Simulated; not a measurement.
# Sr3C: structure types compared, part 2 of 4

2 trial structures of Sr3C are relaxed, then compared.

DFT PBE, scalar-relativistic, plane waves, PAW. The steps go on from the part before.

### 4 Relaxation repeated from the new cell (candidate A)

Contents of input.yaml:

```yaml
crystal:
  lattice:
    - [6.2993907625, 0.0, 0.0]
    - [0.0, 6.2993907625, 0.0]
    - [0.0, 0.0, 6.2993907625]
  atoms:
    - { symbol: Sr, position: [0.0, 0.5, 0.25] }
    - { symbol: Sr, position: [0.0, 0.5, 0.75] }
    - { symbol: Sr, position: [0.25, 0.0, 0.5] }
    - { symbol: Sr, position: [0.75, 0.0, 0.5] }
    - { symbol: Sr, position: [0.5, 0.75, 0.0] }
    - { symbol: Sr, position: [0.5, 0.25, 0.0] }
    - { symbol: C, position: [0.0, 0.0, 0.0] }
    - { symbol: C, position: [0.5, 0.5, 0.5] }
basis:
  ecutwfc: 420
kpoints:
  mp_grid: { grid: [6, 6, 6] }
hamiltonian:
  xc: pbe
scf:
  occupations: { method: gaussian, width: 0.1 }
output:
  forces: true
  stress: true
  eigenvalues: true
relax:
  adjacent_minimum: "off"
  f_tol: 0.01
  max_steps: 80
  cell: { stress_tol: 0.05 }
```

Started as:

```
$ dft run input.yaml --threads 1 --pin off --max-ram 2560MiB --backend cpu --events-out ev --progress --plain --runs-dir out
```

The program printed:

```text
Warning: RAYON_NUM_THREADS=1 ignored (pool sized by the plan → 1); use --threads N
Engine: dft, x86_64-unknown-linux-gnu
Pseudopotentials: kind: paw
Pseudopotential: Sr, paw, valence charge 10, recommended cutoff 420 eV (normal), Sr.paw
Pseudopotential: C, paw, valence charge 4, recommended cutoff 420 eV (normal), C.paw
Functional definition: PBE
  parameter kappa = 0.804
  parameter beta = 0.06672455060314922
  exchange = pbe_x(kappa = kappa, mu = beta*pi^2/3)
  correlation = pbe_c(beta = beta)
Crystal: 8 atoms, lattice volume = 249.974 Å³
Basis set: ecut = 420 eV, 4945 PW (Γ), exchange–correlation on 90×90×90 points (8 copies of the dense FFT grid, shifted against one another)
Bands: 42, of which v1, the nominal top of the filled ones, is band 34 counted from 1 (33 counted from 0)
Symmetry: 48 space group operations
Space group: Pm-3n (ITA 223), of the structure as read, at distance tolerance 6.3e-5 Å
k-points: 20 of 216
Non-local potential: Sr, projectors of the file, l = 0: 3, l = 1: 2, l = 2: 2
Non-local potential: C, projectors of the file, l = 0: 2, l = 1: 2, l = 2: 1
PAW form: soft (Blöchl's): semilocal exchange-correlation on the pseudo side does not see the compensation charge
PAW one-centre angular grid: Sr, 110 points (default); XC on 64 Gauss nodes
PAW one-centre angular grid: C, 110 points (default); XC on 64 Gauss nodes
Initial density: superposition of atomic densities (neutral atoms: chi_scale 0, normalization atom), corrected by the library's trained network
Initial wavefunctions: pseudopotential atomic-orbital guess
Functional: x = pbe(κ = 0.804, μ = 0.2195149727645171), c = pbe(β = 0.06672455060314922)
SCF iter   1: F=—  HF=-21756.595225 eV  |F-HF|=—  |Δ(HF+E_count)|=         —  Δρ=4.02e-3  dr2=1.24e-1  ethr=1.77e-3  ⟨swp⟩=12.8  Hψ=5826  notcnv=0
preconditioner: auto → Kerker (q_TF=auto, 2.196 Å⁻¹)  [metal: Δε(μ)=0.034 eV  Ē_g=3.421 eV  σ=0.100 eV  W_gap=0.19  n_scr=32 (ndim 8)  ℏωp=10.5 eV  f_vac=0.000  D(μ)=11.92/eV (n_scr^D=92)]
SCF iter   2: F=—  HF=-21756.585644 eV  |F-HF|=—  |Δ(HF+E_count)|=   9.58e-3  Δρ=2.09e-3  dr2=2.61e-2  ethr=1.82e-4  ⟨swp⟩=1.3  Hψ=1009  notcnv=0
SCF iter   3: F=—  HF=-21756.583642 eV  |F-HF|=—  |Δ(HF+E_count)|=   2.00e-3  Δρ=8.34e-4  dr2=3.36e-3  ethr=3.84e-5  ⟨swp⟩=2.0  Hψ=902  notcnv=0
SCF iter   4: F=—  HF=-21756.583291 eV  |F-HF|=—  |Δ(HF+E_count)|=   3.51e-4  Δρ=2.04e-4  dr2=1.75e-4  ethr=4.94e-6  ⟨swp⟩=2.0  Hψ=1017  notcnv=0
SCF iter   5: F=—  HF=-21756.583300 eV  |F-HF|=—  |Δ(HF+E_count)|=   8.95e-6  Δρ=8.81e-5  dr2=4.57e-5  ethr=2.57e-7  ⟨swp⟩=2.0  Hψ=1054  notcnv=0
SCF iter   6: F=—  HF=-21756.583171 eV  |F-HF|=—  |Δ(HF+E_count)|=   1.29e-4  Δρ=1.68e-5  dr2=1.77e-6  ethr=6.72e-8  ⟨swp⟩=2.0  Hψ=977  notcnv=0
SCF iter   7: F=-21756.583171 eV  HF=-21756.583171 eV  |F-HF|=1.22e-9  |Δ(HF+E_count)|=   2.27e-8  Δρ=2.25e-6  dr2=1.47e-8  ethr=1.47e-10  ⟨swp⟩=9.9  Hψ=4797  notcnv=0
SCF 1 converged in 7 iterations: F = -21756.583171 eV  dr2 = 1.47e-8
relax step   1: F+E_penalty+E_count = -21756.58317107 eV  Δ(F+E_penalty+E_count) = +0.000e0 eV  max|allowed force component| = 4.337e-17 eV/Å  Δτ_max = 0.0000 Å  P = +0.007 GPa  Ω = 249.974 Å³  (7 SCF iters, dr2 threshold 1.00e-7 eV, accepted)
Initial density: handed on by an earlier stage of this run
Initial wavefunctions: pseudopotential atomic-orbital guess (no wavefunctions were taken with the density)
iter 1 solved again at ethr=8.04e-8 eV; its pass at ethr=3.10e-3 eV (dr2=5.47e-5 eV) is discarded
SCF iter   1: F=—  HF=-21756.583309 eV  |F-HF|=—  |Δ(HF+E_count)|=         —  Δρ=2.40e-6  dr2=1.62e-8  ethr=8.04e-8  ⟨swp⟩=4.5  Hψ=8255  notcnv=0
preconditioner: auto → Kerker (q_TF=auto, 2.196 Å⁻¹)  [metal: Δε(μ)=0.026 eV  Ē_g=3.454 eV  σ=0.100 eV  W_gap=0.15  n_scr=32 (ndim 8)  ℏωp=10.5 eV  f_vac=0.000  D(μ)=11.41/eV (n_scr^D=92)]
SCF iter   2: F=—  HF=-21756.583171 eV  |F-HF|=—  |Δ(HF+E_count)|=   1.38e-4  Δρ=1.29e-6  dr2=5.25e-9  ethr=2.38e-11  ⟨swp⟩=3.5  Hψ=1890  notcnv=0
SCF iter   3: F=—  HF=-21756.583171 eV  |F-HF|=—  |Δ(HF+E_count)|=   1.48e-9  Δρ=5.95e-7  dr2=1.60e-9  ethr=7.72e-12  ⟨swp⟩=1.2  Hψ=845  notcnv=0
iter 4 did not close the SCF: its close was put off for the readings that it lacked (scf_convergence_deferred on its scf_iter line)
SCF iter   4: F=-21756.583171 eV  HF=-21756.583171 eV  |F-HF|=0.00e0  |Δ(HF+E_count)|=  3.13e-10  Δρ=1.47e-7  dr2=5.44e-11  ethr=2.35e-12  ⟨swp⟩=2.0  Hψ=993  notcnv=0
iter 5 did not close the SCF: its close was put off for the readings that it lacked (scf_convergence_deferred on its scf_iter line)
SCF iter   5: F=-21756.583171 eV  HF=-21756.583171 eV  |F-HF|=3.64e-12  |Δ(HF+E_count)|=  3.64e-12  Δρ=2.13e-8  dr2=1.24e-12  ethr=1.00e-12  ⟨swp⟩=1.0  Hψ=840  notcnv=0
iter 6 did not close the SCF: its close was put off for the readings that it lacked (scf_convergence_deferred on its scf_iter line)
SCF iter   6: F=-21756.583171 eV  HF=-21756.583171 eV  |F-HF|=7.28e-12  |Δ(HF+E_count)|=  1.82e-11  Δρ=6.45e-9  dr2=1.30e-13  ethr=1.00e-12  ⟨swp⟩=1.0  Hψ=840  notcnv=0
iter 7 did not close the SCF: its close was put off for the readings that it lacked (scf_convergence_deferred on its scf_iter line)
SCF iter   7: F=-21756.583171 eV  HF=-21756.583171 eV  |F-HF|=1.46e-11  |Δ(HF+E_count)|=  2.18e-11  Δρ=1.65e-9  dr2=9.53e-15  ethr=1.00e-12  ⟨swp⟩=1.0  Hψ=840  notcnv=0
SCF iter   8: F=-21756.583171 eV  HF=-21756.583171 eV  |F-HF|=3.64e-12  |Δ(HF+E_count)|=  7.28e-12  Δρ=7.13e-10  dr2=2.95e-15  ethr=1.00e-12  ⟨swp⟩=3.2  Hψ=2309  notcnv=0
SCF 2 converged in 8 iterations: F = -21756.583171 eV  dr2 = 2.95e-15
relax step   2: F+E_penalty+E_count = -21756.58317107 eV  Δ(F+E_penalty+E_count) = -4.002e-9 eV  max|allowed force component| = 3.643e-17 eV/Å  Δτ_max = 0.0000 Å  P = +0.007 GPa  Ω = 249.974 Å³  stress off target by 6.59e-3 GPa  SCF on the basis re-selected at this cell (its energy is not comparable with the rows above)  (8 SCF iters)
basis re-selected at this cell: Δ(F+E_penalty+E_count) = -4.002e-9 eV, ΔP = -0.000 GPa vs the last step (what re-selecting the basis moved, of the pressure what is left beyond the Pulay correction that the steps carried, after the strain that the cell walked since its last selection, with what the two solves' SCF thresholds leave and, on support functions, any second-order correction that the steps lacked; it is no measure of the basis error at this ecutwfc). This SCF's stress stands 6.59e-3 GPa from its target on what of the cell is left free (relax.cell.stress_tol is 5.00e-2 GPa) and its largest allowed force component is 3.64e-17 eV/Å (relax.f_tol is 1.00e-2 eV/Å): within both
SCF converged after 8 iterations
Free energy (F): -21756.583171 eV
Harris-Foulkes:  -21756.583171 eV  (|F-HF|=3.64e-12)
Internal energy: -21756.526111 eV  (E = F + TS)
E sigma→0 (E₀):  -21756.554641 eV
Entropy (-TS):   -0.057060 eV (-7.132 meV/atom)
Fermi energy:    7.570788 eV
--- Per-component energies (eV) ---
  E_band       = -625.189858
  E_kinetic    = 1620.650000
  E_local      = -4151.426106  (includes V_loc(G=0)·N_el)
  E_nonlocal   = 1267.568186
  E_hartree    = 983.917062
  E_xc         = -1125.704171
  E_vxc        = -1077.902090  (∫ρ·V_xc dr)
  E_paw        = -16362.953849  (= ΣΔE_a)
  E_vpaw       = -251.913969  (= ΣTr[D̂ρ^β])
  E_aug_tail   = -0.000002  (compensation charges beyond the density's cutoff)
  E_ewald      = -3988.577232
  E_smearing   = -0.057060  (= −TS)
  E_closure    = -0.000000  (closes the sum)
  Σ components = -21756.583171   (vs F -21756.583171, Δ=0.00e0)
--- Forces (eV/Å), atoms counted from 1 ---
  atom   1  Sr     0.00000000    -0.00000000    -0.00000000
  atom   2  Sr     0.00000000     0.00000000    -0.00000000
  atom   3  Sr     0.00000000     0.00000000     0.00000000
  atom   4  Sr    -0.00000000    -0.00000000     0.00000000
  atom   5  Sr    -0.00000000    -0.00000000    -0.00000000
  atom   6  Sr     0.00000000     0.00000000     0.00000000
  atom   7  C      0.00000000     0.00000000     0.00000000
  atom   8  C      0.00000000    -0.00000000     0.00000000
  max |Σ_I F_I| component: 5.55e-17 eV/Å
--- Stress (GPa, compression-positive) ---
        0.006591       0.000000      -0.000000
        0.000000       0.006591       0.000000
        0.000000       0.000000       0.006591
  P = ⅓ Tr σ = 0.0066 GPa (0.066 kbar)
--- Band table (eV; the first three rows and the last of 20) ---
  k-point 0: bands = ["-28.6791", "-28.6242", "-28.6242", "-28.4645", "-28.4645", "-28.4645", "-11.5296", "-11.5296", "-11.3804", "-10.8318", "-10.8318", "-10.8318", "-10.4974", "-10.4974", "-10.4974", "-10.4710", "-10.4710", "-10.4710", "-10.3942", "-10.3942", "-10.3942", "-10.0243", "-10.0243", "-10.0243", "-0.7384", "-0.5349", "5.4040", "6.1983", "6.1983", "6.1983", "6.4804", "6.4804", "6.4804", "7.0112", "7.0112", "7.4829", "7.4829", "7.4829", "8.6924", "8.8835", "9.1969", "9.1969"]
  k-point 1: bands = ["-28.6732", "-28.6270", "-28.6161", "-28.4765", "-28.4645", "-28.4645", "-11.5257", "-11.4894", "-11.3438", "-10.8291", "-10.8291", "-10.8043", "-10.5244", "-10.5244", "-10.4938", "-10.4906", "-10.4386", "-10.4386", "-10.4025", "-10.4025", "-10.4012", "-10.1334", "-10.0247", "-10.0247", "-0.7098", "-0.5372", "5.2465", "6.0148", "6.2228", "6.2228", "6.5079", "6.5079", "6.6869", "6.9681", "7.3520", "7.5215", "7.5215", "7.7275", "8.7604", "8.9226", "9.1123", "9.1123"]
  k-point 2: bands = ["-28.6600", "-28.6348", "-28.5906", "-28.5086", "-28.4645", "-28.4645", "-11.5140", "-11.4776", "-11.1352", "-10.8242", "-10.8242", "-10.7329", "-10.5577", "-10.5441", "-10.5441", "-10.4719", "-10.4246", "-10.4246", "-10.4203", "-10.4197", "-10.4018", "-10.4018", "-10.0255", "-10.0255", "-0.6446", "-0.5493", "5.0904", "5.5585", "6.2555", "6.2555", "6.5903", "6.5903", "7.2079", "7.2691", "7.6074", "7.6074", "7.8614", "7.9636", "8.9223", "8.9223", "9.0048", "9.0197"]
  k-point 19: bands = ["-28.5548", "-28.5548", "-28.5548", "-28.5548", "-28.5548", "-28.5548", "-10.8381", "-10.8381", "-10.8381", "-10.8381", "-10.8381", "-10.8381", "-10.7588", "-10.7588", "-10.5126", "-10.5126", "-10.5126", "-10.5126", "-10.5126", "-10.5126", "-10.4409", "-10.4409", "-10.4409", "-10.4409", "-0.5014", "-0.5014", "6.0030", "6.0030", "6.0030", "6.0030", "6.0030", "6.0030", "7.9500", "7.9500", "7.9500", "7.9500", "7.9500", "7.9500", "9.6916", "9.6916", "9.6916", "9.6916"]
--- Relaxed structure (1 steps of the walk, 1 accepted, 1 SCFs on fresh bases) ---
  F+E_penalty+E_count = -21756.58317107 eV   max|allowed force component| = 3.643e-17 eV/Å   (the final SCF, on the basis selected at the relaxed cell)
  cell:  # Å, volume = 249.9745 Å³
    - [6.2993907625, 0.0, 0.0]
    - [0.0, 6.2993907625, 0.0]
    - [0.0, 0.0, 6.2993907625]
  atoms:
    - { symbol: Sr, position: [0.0, 0.49999999999999994, 0.24999999999999997] }
    - { symbol: Sr, position: [0.0, 0.49999999999999994, 0.7499999999999999] }
    - { symbol: Sr, position: [0.24999999999999997, 0.0, 0.49999999999999994] }
    - { symbol: Sr, position: [0.7499999999999999, 0.0, 0.49999999999999994] }
    - { symbol: Sr, position: [0.49999999999999994, 0.7499999999999999, 0.0] }
    - { symbol: Sr, position: [0.49999999999999994, 0.24999999999999997, 0.0] }
    - { symbol: C, position: [0.0, 0.0, 0.0] }
    - { symbol: C, position: [0.49999999999999994, 0.49999999999999994, 0.49999999999999994] }
```

It took 26 s on 1 thread of Intel Xeon Platinum 8488C (Sapphire Rapids), shared host; peak memory 0.56 GiB.

The steps of the relaxation:

```csv
step,energy from step 1 (eV/cell),largest force component (eV/Å),pressure (GPa),volume (Å³)
1,0.0000,0.0000,0.01,249.97
2,0.0000,0.0000,0.01,249.97
```

Step 1 is the start. Step 2 repeats the geometry before it on a plane-wave basis chosen anew for that cell, so its energy need not be comparable with the rows above.

|  | before | after | change |
| --- | --- | --- | --- |
| a (Å) | 6.299 | 6.299 | 0.0 % |
| b (Å) | 6.299 | 6.299 | 0.0 % |
| c (Å) | 6.299 | 6.299 | 0.0 % |
| volume (Å³/atom) | 31.25 | 31.25 | 0.0 % |
| shortest distance (Å) | 3.150 | 3.150 | 0.0 % |
| space group (0.01 Å) | Pm-3n | Pm-3n | same |

The run keeps the 48 symmetry operations of the start, so it could not have lowered the symmetry.

### 5 Changed: mp_grid.shift [0.5, 0.5, 0.5], lower_state_search standard

input.yaml: that of step 4 with these lines changed.

```diff
@@ -17,3 +17,3 @@
 kpoints:
-  mp_grid: { grid: [6, 6, 6] }
+  mp_grid: { grid: [6, 6, 6], shift: [0.5, 0.5, 0.5] }
 hamiltonian:
@@ -22,10 +22,6 @@
   occupations: { method: gaussian, width: 0.1 }
+  lower_state_search: standard
 output:
   forces: true
+  eigenvalues: true
   stress: true
-  eigenvalues: true
-relax:
-  adjacent_minimum: "off"
-  f_tol: 0.01
-  max_steps: 80
-  cell: { stress_tol: 0.05 }
```

Started as:

```
$ dft run input.yaml --threads 1 --pin off --max-ram 2560MiB --backend cpu --events-out ev --progress --plain --runs-dir out
```

The program printed, cut to the lines that bear on the results:

```text
Warning: RAYON_NUM_THREADS=1 ignored (pool sized by the plan → 1); use --threads N
[...]
[... 4 set-up lines as earlier in the session ...]
[...]
Crystal: 8 atoms, lattice volume = 249.974 Å³
[...]
  atom   5  Sr    -0.00000000     0.00000000    -0.00000000
  atom   6  Sr     0.00000000     0.00000000     0.00000000
  atom   7  C      0.00000000     0.00000000     0.00000000
  atom   8  C      0.00000000    -0.00000000    -0.00000000
[...]
--- Stress (GPa, compression-positive) ---
       -0.002721      -0.000000      -0.000000
        0.000000      -0.002721       0.000000
        0.000000       0.000000      -0.002721
  P = ⅓ Tr σ = -0.0027 GPa (-0.027 kbar)
--- Band table (eV; the first three rows and the last of 10) ---
[...]
```

Run time: 5.2 s. Hardware: 1 thread of Intel Xeon Platinum 8488C (Sapphire Rapids), shared host; peak memory 0.48 GiB.

| run | ending | energy change | pressure (GPa) | gap (eV) | force (eV/Å) | cycles | time |
| --- | --- | --- | --- | --- | --- | --- | --- |
| step 4 | converged | 0 | 0.0 | 0.00 | 0.00 | - | 26 s |
| variant | converged | +2.0 meV/atom | 0.0 | 0.00 | 0.00 | 7 | 5.2 s |

Changing the k-point mesh and search for lower states moves the energy by +2.0 meV/atom.

### 6 Candidate B: anti-ReO3 type (Pm-3m, No. 221)

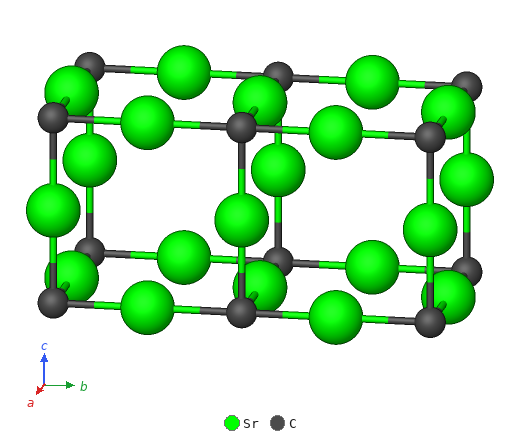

The start of candidate B, seen slightly off an axis (strontium green, carbon dark grey); 1×2×1 cells, with atoms on the faces drawn twice.

```
CELL_PARAMETERS angstrom
5.10513 0.00000 0.00000
0.00000 5.10513 0.00000
0.00000 0.00000 5.10513
ATOMIC_POSITIONS crystal
Sr 0.50000 0.00000 0.00000
Sr 0.00000 0.50000 0.00000
Sr 0.00000 0.00000 0.50000
C 0.00000 0.00000 0.00000
```

### 7 Probe: one point at the start (candidate B)

Contents of input.yaml:

```yaml
crystal:
  lattice:
    - [5.1051272223, 0.0, 0.0]
    - [0.0, 5.1051272223, 0.0]
    - [0.0, 0.0, 5.1051272223]
  atoms:
    - { symbol: Sr, position: [0.5, 0.0, 0.0] }
    - { symbol: Sr, position: [0.0, 0.5, 0.0] }
    - { symbol: Sr, position: [0.0, 0.0, 0.5] }
    - { symbol: C, position: [0.0, 0.0, 0.0] }
basis:
  ecutwfc: 420
kpoints:
  mp_grid: { grid: [4, 4, 4] }
hamiltonian:
  xc: pbe
scf:
  occupations: { method: gaussian, width: 0.1 }
  lower_state_search: "off"
output:
  forces: true
  stress: true
  eigenvalues: true
```

Started as:

```
$ dft run input.yaml --threads 1 --pin off --max-ram 2560MiB --backend cpu --events-out ev --progress --plain --runs-dir out
```

The program printed, cut to the lines that bear on the results:

```text
Warning: RAYON_NUM_THREADS=1 ignored (pool sized by the plan → 1); use --threads N
[...]
[... 4 set-up lines as earlier in the session ...]
[...]
Crystal: 4 atoms, lattice volume = 133.051 Å³
[...]
  atom   1  Sr    -0.00000000    -0.00000000     0.00000000
  atom   2  Sr    -0.00000000     0.00000000    -0.00000000
  atom   3  Sr    -0.00000000     0.00000000     0.00000000
  atom   4  C     -0.00000000    -0.00000000    -0.00000000
[...]
--- Stress (GPa, compression-positive) ---
        7.436495      -0.000000       0.000000
        0.000000       7.436495       0.000000
        0.000000       0.000000       7.436495
  P = ⅓ Tr σ = 7.4365 GPa (74.365 kbar)
--- Band table (eV; the first three rows and the last of 10) ---
[... band rows left out ...]
[...]
```

It took 1.6 s on 1 thread of Intel Xeon Platinum 8488C (Sapphire Rapids), shared host; peak memory 0.37 GiB.

Read-out: pressure 7.4 GPa, largest force 0.00 eV/Å, gap on this mesh none (metal). Stress or forces are large, so a loose relaxation on a coarse mesh comes first.

[end of part 2 of 4]
